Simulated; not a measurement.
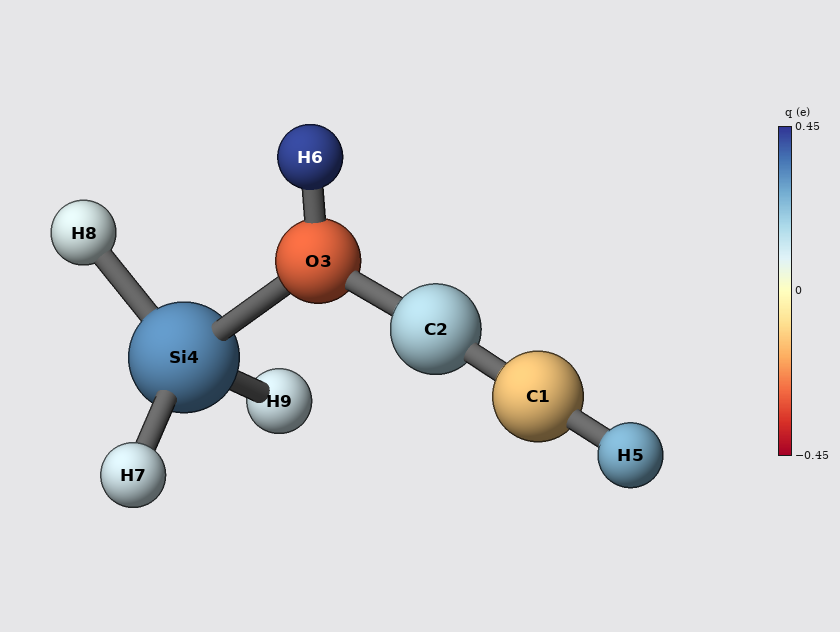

Atoms are coloured by their Mulliken charges. Charge +1, singlet. The geometry was computed by an optimisation with PBE0-D4/def2-TZVP. No frequency run is at hand to confirm it as a minimum. Method: RKS PBE0-D4/def2-TZVP.

### Which atom carries the highest charge (most positive or least negative)?

H6 (0.42 e).

### And the lowest?

O3 (−0.27 e).

Give the Mulliken charges atom by atom.

| atom | value (e) |
| --- | --- |
| C1 | −0.13 |
| C2 | 0.15 |
| O3 | −0.27 |
| Si4 | 0.30 |
| H5 | 0.24 |
| H6 | 0.42 |
| H7 | 0.10 |
| H8 | 0.08 |
| H9 | 0.10 |

Mulliken values depend strongly on the basis set and can even reverse the polarity of a bond.

Cost: the PBE0-D4/def2-TZVP run behind this (9 atoms in its input) took 23 s on 2 threads of Arm Neoverse V1. The host was shared, and the program was a development build.
